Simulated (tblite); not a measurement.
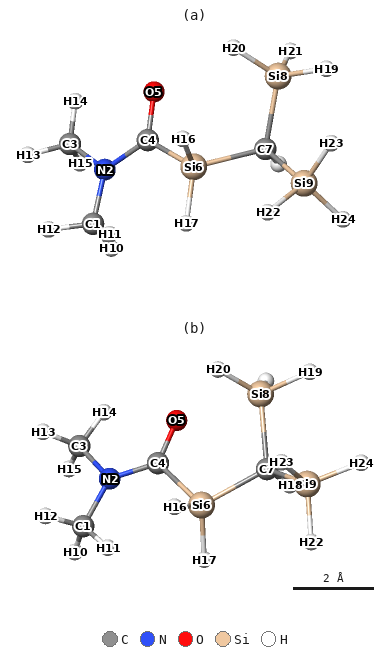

The structure of C$_{4}$H$_{15}$NOSi$_{3}$ before (top) and after (bottom) a relaxation, at one scale.

Style: ball-and-stick. Shown at a tilt.

The calculation used GFN2-xTB geometry optimisation, gas phase in tblite 0.8.0. 

What changed between the two?

The energy falls by 0.978 eV in 196 geometry steps. The atom that moves furthest after the best rigid fit is H24 (2.02 Å). Largest moves by element: H 2.02 Å, O 0.71 Å, Si 0.69 Å, C 0.39 Å, N 0.16 Å. Some distances before and after: O5–Si8 3.467 → 2.499 Å, C4–Si6 1.825 → 1.919 Å, N2–C4 1.428 → 1.342 Å, C7–Si8 1.875 → 1.931 Å. Among the angles between lasting bonds that change: C7–Si6–H16 103.5° → 115.4°, H20–Si8–H21 109.0° → 118.9°, C4–Si6–C7 112.6° → 103.3°. Among other motions, groups turn about C7–Si9 by about 55°, C4–Si6 by about 40°, Si6–C7 by about 35°. Cost: 2.5 s on 1 thread of Arm Neoverse V1, with other jobs on the host.
